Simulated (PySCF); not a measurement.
# NMR shielding calculation, with input and output: GeH$_{3}$F$_{2}$ (charge −1)

GeH$_{3}$F$_{2}$, charge −1, SMILES [F][GeH3-][F], computed with GIAO PBE0/pcSseg-1 NMR shielding, non-relativistic, gas phase (PySCF 2.14.0).

The geometry comes from this level: PBE0-D3(BJ)/ma-def2-SVP. Figures and captions count atoms from 1; the log counts them from 0 in places.

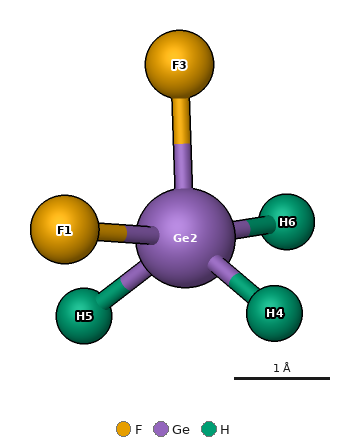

Fig. 1: The input geometry (ball-and-stick view, seen at a tilt; atoms are numbered from 1 in the order of the input). Sticks mark near contacts.

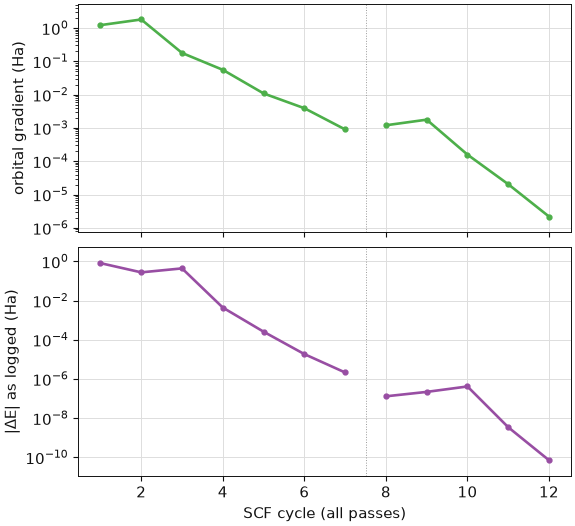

Fig. 2: Convergence of the self-consistent field: orbital gradient and size of the energy change against the SCF cycle. The dotted line marks the change from a coarse to the final integration grid. The first 7 cycles use a coarse grid, the final grid takes over at cycle 8, and the field converges after 12 cycles in all.

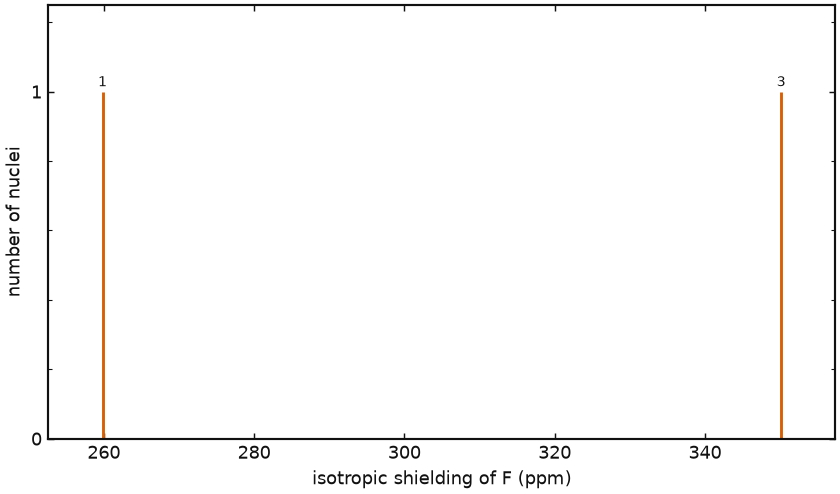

Fig. 3: Isotropic shieldings of the fluorine nuclei in this fixed geometry, labelled by atom number; shielding grows to the right, so chemical shift grows to the left. The least shielded is F1 (259.8 ppm), the most shielded F3 (350.1 ppm).

The input that produced these results follows, with the program's output.

Input file
```
{"job": {"kind": "nmr", "xc": "PBE0", "basis": "pcSseg-1", "pop": false}, "charge": -1, "multiplicity": 1}
F     -1.126372     1.032441    -0.015028
Ge     0.203142    -0.334267    -0.017378
F      1.384618     1.058841    -0.046288
H     -0.398330    -0.832864     1.341402
H     -0.456879    -0.869501    -1.335343
H      1.495120    -1.314034    -0.035397
```

The first line tells a small driver script what to run in PySCF; the rest is the geometry in Å.

Command:
```bash
OMP_NUM_THREADS=1 python <driver script> task.json out
```

The program's output
```
coarse grid: 25432 points
cycle   1  E = -2277.7102191216  dE = -8.137e-01  |g| = 1.221e+00  |ddm| = 2.118e+00
cycle   2  E = -2277.4348670014  dE =  2.754e-01  |g| = 1.806e+00  |ddm| = 1.804e+00
cycle   3  E = -2277.8739007183  dE = -4.390e-01  |g| = 1.783e-01  |ddm| = 1.215e+00
cycle   4  E = -2277.8782873620  dE = -4.387e-03  |g| = 5.558e-02  |ddm| = 1.133e-01
cycle   5  E = -2277.8785445818  dE = -2.572e-04  |g| = 1.087e-02  |ddm| = 3.114e-02
cycle   6  E = -2277.8785630398  dE = -1.846e-05  |g| = 3.911e-03  |ddm| = 1.218e-02
cycle   7  E = -2277.8785651654  dE = -2.126e-06  |g| = 9.011e-04  |ddm| = 2.432e-03
final grid: 52368 points
cycle   8  E = -2277.8785176732  dE = -1.293e-07  |g| = 1.202e-03  |ddm| = 1.925e-03
cycle   9  E = -2277.8785174559  dE =  2.172e-07  |g| = 1.772e-03  |ddm| = 1.789e-03
cycle  10  E = -2277.8785178676  dE = -4.116e-07  |g| = 1.583e-04  |ddm| = 9.876e-04
cycle  11  E = -2277.8785178710  dE = -3.412e-09  |g| = 2.044e-05  |ddm| = 1.133e-04
cycle  12  E = -2277.8785178711  dE = -7.049e-11  |g| = 2.184e-06  |ddm| = 2.061e-05
converged SCF energy = -2277.8785178711

GIAO shielding tensors (ppm)
atom      isotropic    diamagn.    paramagn.     s11        s22        s33       span
  0 F      259.833     480.737    -220.904    197.212    230.091    352.197    154.985
  1 Ge    1500.822    2749.952   -1249.130   1293.710   1476.098   1732.657    438.947
  2 F      350.142     479.584    -129.442    265.578    385.443    399.405    133.827
  3 H       25.717      27.735      -2.018     18.689     22.941     35.520     16.831
  4 H       25.685      27.709      -2.024     18.595     22.982     35.476     16.881
  5 H       25.883      27.502      -1.619     19.441     22.480     35.727     16.286
```

Key numbers

```csv
quantity,value
outcome,converged
total energy,−2277.878518 hartree
HOMO,−1.96 eV
LUMO,5.97 eV
"isotropic shielding, F",259.8 to 350.1 ppm
"isotropic shielding, Ge",1500.8 ppm
"isotropic shielding, H",25.7 to 25.9 ppm
hardware,"1 CPU thread, shared host"
wall time,3.9 s
peak memory,0.41 GiB
```

Notes

Spin–orbit coupling is left out, which matters for the heavy atoms.

Hardware used: one thread of Arm Neoverse V1. The machine was shared with other jobs.
